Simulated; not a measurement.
# Geometry relaxation of Si2NH6 (charge −1) (part 1 of 2)

The run: geometry relaxation of Si2NH6, charge −1. Method and program: B3LYP/def2-SVP, RKS.

The geometry comes from this level: PBE0-D4/def2-TZVP. Figures and captions count atoms from 1; the log counts them from 0 in places.

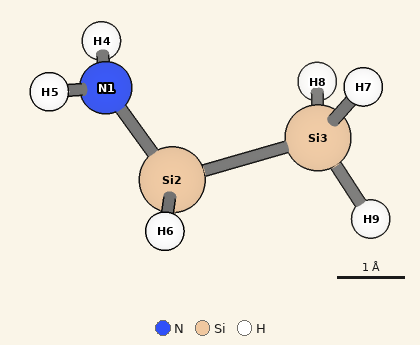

Fig. 1: The input geometry (ball-and-stick view, seen at a tilt; atoms are numbered from 1 in the order of the input). Bond lengths as drawn: H–N 1.01 Å, H–Si 1.49 Å, N–Si 1.73 Å and Si–Si 2.34 Å.

Input file:
```yaml
crystal:
  periodic: [false, false, false]
  atoms:
    - {symbol: N, position_ang: [-0.800100, 0.840300, -1.401300]}
    - {symbol: Si, position_ang: [-0.412600, 0.902100, 0.278900]}
    - {symbol: Si, position_ang: [0.627800, -1.077000, 0.962500]}
    - {symbol: H, position_ang: [-1.356700, 0.089900, -1.777700]}
    - {symbol: H, position_ang: [-0.920900, 1.689300, -1.930000]}
    - {symbol: H, position_ang: [0.461600, 2.102100, 0.448200]}
    - {symbol: H, position_ang: [1.938500, -1.353900, 0.307200]}
    - {symbol: H, position_ang: [-0.282400, -2.217000, 0.659800]}
    - {symbol: H, position_ang: [0.833300, -1.021900, 2.435300]}
basis:
  gaussian:
    orbitals: def2-SVP
total_charge: -1
hamiltonian:
  xc: {name: B3LYP}
relax: {}
```

Command:
```bash
dft run run.yaml --threads 1 --pin off --max-ram 3480MiB --events-out events.jsonl --progress --plain --runs-dir runs
```

Log:
```
The last accepted step is kept in runs//last_step.txt (removed where the run ends without a failure and the disk answers)
Functional definition: B3LYP
  name "B3LYP"
  parameter a0 = 0.2
  parameter ax = 0.72
  parameter ac = 0.81
  exchange = (1 - a0 - ax)*slater_x + ax*b88_x + a0*exact_x
  correlation = (1 - ac)*vwn_rpa_c + ac*lyp_c
838 factors; integrals over basis functions are off by at most 2.4e-4 eV
mean field evaluation 1: about -17335.0943 eV, gradient 3.1e1 eV
mean field evaluation 2: about -17333.3300 eV, gradient 4.2e1 eV
mean field evaluation 4: about -17337.1960 eV, gradient 8.5e-1 eV
mean field evaluation 8: about -17337.2036 eV, gradient 1.2e-2 eV
mean field -17337.20362851 eV, -637.1304817692 hartree, gradient 1.1e-5 eV, S^2 0.000000; 0 other end points of the search recorded, 0 dependent functions left out
the calculation of the forces begins
reference -17337.20389785 eV, -637.1304916673 hartree; 21, 21 occupied and 59, 59 virtual orbitals, 838 factors
relax step   1: F+E_penalty+E_count = -17337.20362851 eV  Δ(F+E_penalty+E_count) = +0.000e0 eV  max|allowed force component| = 3.265e0 eV/Å  Δτ_max = 0.0000 Å  (25 SCF iters, accepted)
these checks for a lower state are left out or cut short: starts, cluster_reference, orbital_swaps, neighbouring_geometries, increment
838 factors; integrals over basis functions are off by at most 3.0e-4 eV
mean field evaluation 16: about -17337.5989 eV, gradient 9.2e0 eV
mean field -17337.89948384 eV, -637.1560539806 hartree, gradient 9.9e-6 eV, S^2 0.000000; 0 other end points of the search recorded, 0 dependent functions left out
[... from here on the field's lines of each further geometry are left out, up to the last ...]
relax step   2: F+E_penalty+E_count = -17337.89948384 eV  Δ(F+E_penalty+E_count) = -6.959e-1 eV  max|allowed force component| = 1.315e0 eV/Å  Δτ_max = 0.1948 Å  (27 SCF iters, accepted)
relax step   3: F+E_penalty+E_count = -17338.05875896 eV  Δ(F+E_penalty+E_count) = -1.593e-1 eV  max|allowed force component| = 7.414e-1 eV/Å  Δτ_max = 0.1611 Å  (27 SCF iters, accepted)
relax step   4: F+E_penalty+E_count = -17338.11133606 eV  Δ(F+E_penalty+E_count) = -5.258e-2 eV  max|allowed force component| = 3.712e-1 eV/Å  Δτ_max = 0.2000 Å  (27 SCF iters, accepted)
relax step   5: F+E_penalty+E_count = -17338.11376235 eV  Δ(F+E_penalty+E_count) = -2.426e-3 eV  max|allowed force component| = 3.563e-1 eV/Å  Δτ_max = 0.1645 Å  (26 SCF iters, accepted)
relax step   6: F+E_penalty+E_count = -17338.14602065 eV  Δ(F+E_penalty+E_count) = -3.226e-2 eV  max|allowed force component| = 1.561e-1 eV/Å  Δτ_max = 0.1054 Å  (23 SCF iters, accepted)
relax step   7: F+E_penalty+E_count = -17338.16874285 eV  Δ(F+E_penalty+E_count) = -2.272e-2 eV  max|allowed force component| = 1.971e-1 eV/Å  Δτ_max = 0.2000 Å  (26 SCF iters, accepted)
relax step   8: F+E_penalty+E_count = -17338.13220282 eV  Δ(F+E_penalty+E_count) = +3.654e-2 eV  max|allowed force component| = 5.048e-1 eV/Å  Δτ_max = 0.2000 Å  (25 SCF iters, rejected (line search))
relax step   9: F+E_penalty+E_count = -17338.18687225 eV  Δ(F+E_penalty+E_count) = -1.813e-2 eV  max|allowed force component| = 2.126e-1 eV/Å  Δτ_max = 0.0974 Å  (23 SCF iters, accepted)
relax step  10: F+E_penalty+E_count = -17338.19754741 eV  Δ(F+E_penalty+E_count) = -1.068e-2 eV  max|allowed force component| = 5.059e-1 eV/Å  Δτ_max = 0.0973 Å  (23 SCF iters, accepted)
relax step  11: F+E_penalty+E_count = -17338.21419630 eV  Δ(F+E_penalty+E_count) = -1.665e-2 eV  max|allowed force component| = 3.807e-1 eV/Å  Δτ_max = 0.1500 Å  (26 SCF iters, accepted)
relax step  12: F+E_penalty+E_count = -17338.23296802 eV  Δ(F+E_penalty+E_count) = -1.877e-2 eV  max|allowed force component| = 1.136e-1 eV/Å  Δτ_max = 0.2000 Å  (26 SCF iters, accepted)
relax step  13: F+E_penalty+E_count = -17338.01304338 eV  Δ(F+E_penalty+E_count) = +2.199e-1 eV  max|allowed force component| = 1.171e0 eV/Å  Δτ_max = 0.1996 Å  (27 SCF iters, rejected (line search))
relax step  14: F+E_penalty+E_count = -17338.23897990 eV  Δ(F+E_penalty+E_count) = -6.012e-3 eV  max|allowed force component| = 3.505e-1 eV/Å  Δτ_max = 0.0998 Å  (23 SCF iters, accepted)
relax step  15: F+E_penalty+E_count = -17338.24131674 eV  Δ(F+E_penalty+E_count) = -2.337e-3 eV  max|allowed force component| = 1.031e-1 eV/Å  Δτ_max = 0.0332 Å  (24 SCF iters, accepted)
relax step  16: F+E_penalty+E_count = -17338.24212897 eV  Δ(F+E_penalty+E_count) = -8.122e-4 eV  max|allowed force component| = 2.955e-2 eV/Å  Δτ_max = 0.0135 Å  (21 SCF iters, accepted)
relax step  17: F+E_penalty+E_count = -17338.24227342 eV  Δ(F+E_penalty+E_count) = -1.444e-4 eV  max|allowed force component| = 2.688e-2 eV/Å  Δτ_max = 0.0571 Å  (23 SCF iters, accepted)
relax step  18: F+E_penalty+E_count = -17338.24288006 eV  Δ(F+E_penalty+E_count) = -6.066e-4 eV  max|allowed force component| = 1.268e-2 eV/Å  Δτ_max = 0.0227 Å  (22 SCF iters, accepted)
the calculation of the forces begins
reference -17338.24320276 eV, -637.1686854181 hartree; 21, 21 occupied and 59, 59 virtual orbitals, 838 factors
relax step  19: F+E_penalty+E_count = -17338.24293272 eV  Δ(F+E_penalty+E_count) = -5.266e-5 eV  max|allowed force component| = 9.853e-3 eV/Å  Δτ_max = 0.0063 Å  (21 SCF iters, accepted)
838 factors; integrals over basis functions are off by at most 6.7e-4 eV
mean field evaluation 128: about -17338.2429 eV, gradient 1.6e-5 eV
```

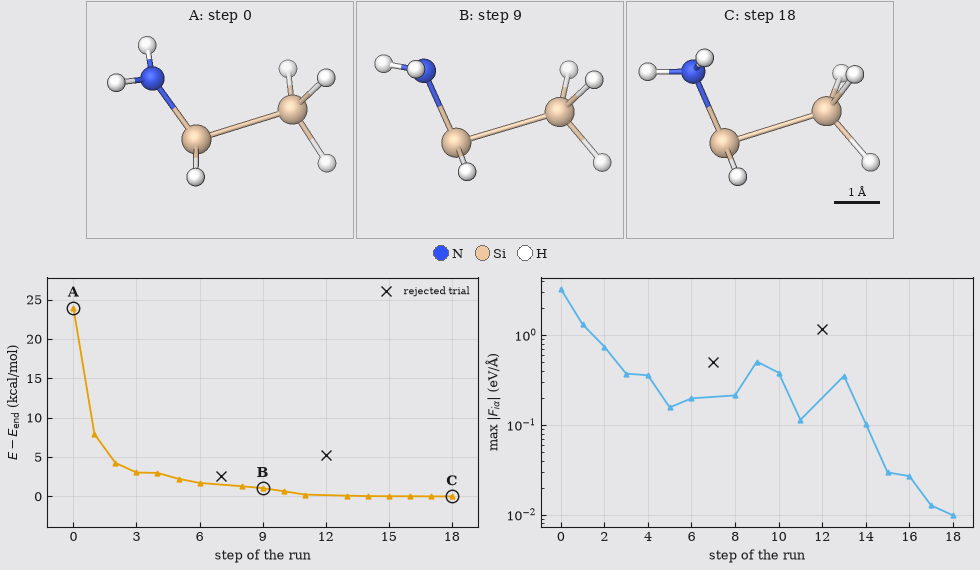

Fig. 2: Frames of the relaxation (ball-and-stick view, seen at a tilt) above the curves, on which the letters mark them (the first geometry is step 0 here and step 1 in the log).

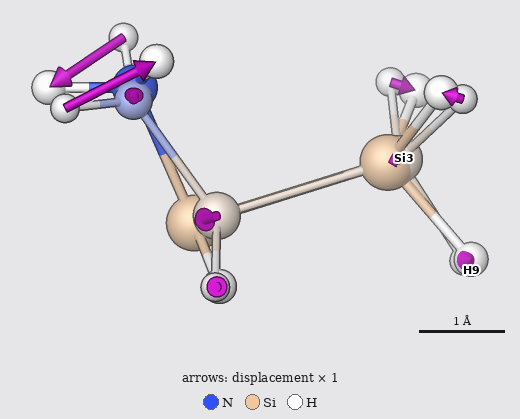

Fig. 3: Start (faint) and end (solid) with the displacements as pink arrows, at true length (ball-and-stick view, seen at a tilt). The two geometries are laid on each other by the best rigid fit. Over 18 geometry steps the energy falls by 24.0 kcal/mol. Largest force component: 3.3 eV/Å at the start, 0.0099 eV/Å at the end. The line search rejected the trial steps at points 7, 12 (counted from 0) and went back. H5 moves most after the best rigid fit: 1.23 Å. Largest moves by element: H 1.23 Å, Si 0.51 Å, N 0.26 Å. Among the contacts that change: N1–Si2 1.725 → 1.845 Å, Si2–H6 1.494 → 1.566 Å, Si2–Si3 2.338 → 2.406 Å, Si3–H7 1.491 → 1.527 Å. Among the angles that change: Si3–Si2–H6 112.7° → 90.6°, N1–Si2–Si3 110.8° → 96.9°, Si2–N1–H4 121.0° → 111.5°. (Atoms are counted from 1 in the order of the input.)

```
mean field -17338.24293272 eV, -637.1686754943 hartree, gradient 1.6e-5 eV, S^2 0.000000; 1 other end points of the search recorded, 0 dependent functions left out
the calculation of the forces begins
reference -17338.24320276 eV, -637.1686854181 hartree; 21, 21 occupied and 59, 59 virtual orbitals, 838 factors
Total energy: -17338.24320276 eV, -637.1686854181 hartree
Atom 0 at    -0.942714     0.609654    -1.432955 Å, force    -0.001391    -0.009853     0.004533 eV/Å
Atom 1 at    -0.950764     0.825915     0.399417 Å, force    -0.002367     0.006919    -0.006417 eV/Å
Atom 2 at     0.584789    -0.955235     0.909287 Å, force     0.007295    -0.002861    -0.000865 eV/Å
Atom 3 at    -1.681854     1.154895    -1.876588 Å, force    -0.004290     0.004930     0.000024 eV/Å
Atom 4 at    -0.075063     0.836968    -1.921530 Å, force     0.005203     0.003353    -0.000921 eV/Å
Atom 5 at     0.176676     1.887169     0.632885 Å, force    -0.000499    -0.003862     0.002065 eV/Å
Atom 6 at     1.870344    -1.138913     0.105258 Å, force    -0.004335     0.000270     0.003884 eV/Å
Atom 7 at    -0.003374    -2.353712     0.831590 Å, force     0.000307     0.000638     0.000920 eV/Å
Atom 8 at     1.110460    -0.912841     2.335536 Å, force     0.000077     0.000467    -0.003223 eV/Å
Dipole moment:     0.127326     0.047999    -0.456426 e Å
```

Trajectory as extended XYZ (Å, eV, eV/Å), 19 frames, from step=1 to step=19:
```
9
Properties=species:S:1:pos:R:3:forces:R:3 step=1 energy=-17337.20363
N    -0.8001    0.8403   -1.4013    0.5925  -0.2011  -2.3728
Si   -0.4126    0.9021    0.2789   -2.1634   0.0438   3.2649
Si    0.6278   -1.0770    0.9625    0.2145   1.4241  -0.7947
H    -1.3567    0.0899   -1.7777   -0.3306  -0.0837   0.0000
H    -0.9209    1.6893   -1.9300   -0.0913   0.2103  -0.1788
H     0.4616    2.1021    0.4482    0.9529   0.1255  -0.2988
H     1.9385   -1.3539    0.3072    0.7237  -0.9650   0.0817
H    -0.2824   -2.2170    0.6598   -0.0350  -0.3678  -0.0085
H     0.8333   -1.0219    2.4353    0.1367  -0.1861   0.3070
9
Properties=species:S:1:pos:R:3:forces:R:3 step=2 energy=-17337.89948
N    -0.7537    0.8264   -1.4148    0.5135  -0.2655  -1.2437
Si   -0.5849    0.9496    0.3564   -0.8371   0.4548   1.3151
Si    0.6403   -1.0022    0.9185    0.1130   0.3148  -0.1495
H    -1.3655    0.1027   -1.7759   -0.2569   0.0276   0.0447
H    -0.9072    1.6814   -1.9366   -0.1083   0.1400  -0.0395
H     0.4952    2.0553    0.4317    0.2360  -0.1840  -0.0765
H     1.9733   -1.4329    0.3263    0.1538  -0.2613   0.0593
H    -0.2545   -2.1982    0.6632    0.0818  -0.1025  -0.0003
H     0.8454   -1.0281    2.4141    0.1042  -0.1240   0.0904
9
Properties=species:S:1:pos:R:3:forces:R:3 step=3 energy=-17338.05876
N    -0.7103    0.7852   -1.4532   -0.5602  -0.7414  -0.5211
Si   -0.7262    0.9901    0.3897    0.4360   0.2398   0.0120
Si    0.6445   -0.9513    0.9155   -0.1640  -0.2189   0.2228
H    -1.5043    0.1839   -1.7667    0.5700   0.6480   0.2518
H    -0.7918    1.6613   -1.9719   -0.0757   0.0241   0.0670
H     0.5000    1.9835    0.4302   -0.2689  -0.1512   0.0621
H     1.9869   -1.4254    0.3445   -0.0740   0.1590  -0.0239
H    -0.1963   -2.2054    0.6760    0.0893   0.0392  -0.0146
H     0.8859   -1.0679    2.4188    0.0474   0.0014  -0.0561
9
Properties=species:S:1:pos:R:3:forces:R:3 step=4 energy=-17338.11134
N    -0.7119    0.7207   -1.4987    0.0917   0.0166  -0.1272
Si   -0.7234    0.9607    0.3546   -0.3198  -0.0119   0.1169
Si    0.5899   -0.9825    0.9610   -0.0755  -0.2149   0.1083
H    -1.6173    0.3474   -1.7897   -0.0757   0.0486   0.0104
H    -0.6603    1.6447   -1.9397    0.0180  -0.0868  -0.0112
H     0.4764    1.9292    0.4006    0.1345  -0.0243   0.0441
H     1.9245   -1.2865    0.3253    0.2096  -0.0678  -0.1237
H    -0.1430   -2.3245    0.7211    0.1447   0.3712   0.1230
H     0.9537   -1.0553    2.4485   -0.1274  -0.0308  -0.1406
9
Properties=species:S:1:pos:R:3:forces:R:3 step=5 energy=-17338.11376
N    -0.7283    0.6796   -1.5010   -0.0355   0.0864  -0.0228
Si   -0.7912    0.9179    0.3589    0.0520  -0.0294   0.0080
Si    0.6009   -0.9420    0.9459   -0.2339  -0.3164   0.0534
H    -1.6767    0.4418   -1.7944   -0.0959  -0.0064  -0.1010
H    -0.5565    1.5928   -1.9347    0.0303  -0.0806  -0.0064
H     0.4794    1.7731    0.4528    0.0870   0.3563   0.0257
H     1.9358   -1.2455    0.2932    0.0828   0.0386  -0.0768
H    -0.1286   -2.2658    0.7393    0.1049  -0.0276   0.0622
H     0.9538   -0.9981    2.4228    0.0084  -0.0209   0.0575
```

Timing: the run behind this (9 atoms in its input) took 52 s of wall time on one thread of Arm Neoverse V1. The host was shared with other jobs. The program was a development build.
